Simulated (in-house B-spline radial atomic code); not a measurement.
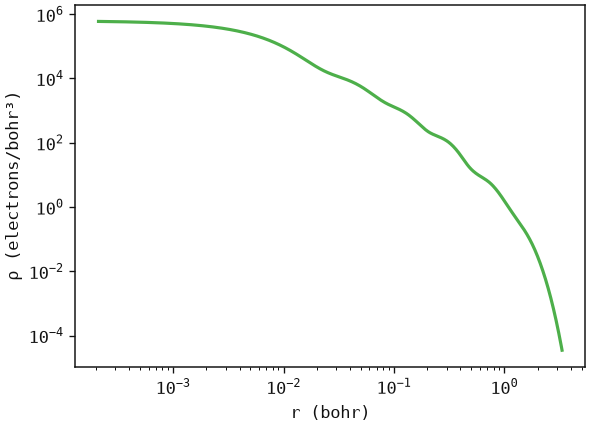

System: the americium ion Am¹¹⁺, configuration [Xe] 4f14 5d10 5f2 6s2 6p2 (high spin). Level of theory: non-relativistic RPBE, spin-polarised, spherical fractional occupations, point nucleus, basis-set limit. Computed with an in-house B-spline radial code.

The plot shows the electron density ρ(r) on a logarithmic scale.

**What does the plot show?**

The density falls from 600000 electrons/bohr³ at the inner end (r = 0.00021 bohr) to 0.001 at r = 2.71 bohr, a common measure of the size of an atom or ion. At the nucleus d ln ρ/dr is −190 per bohr, near the cusp value −2Z = −190. The steps in the slope mark the shells; the radial density has its minima at 0.020, 0.081 and 0.21 bohr.

Timing: the calculation behind this took 0.13 s on one thread (processor not recorded).
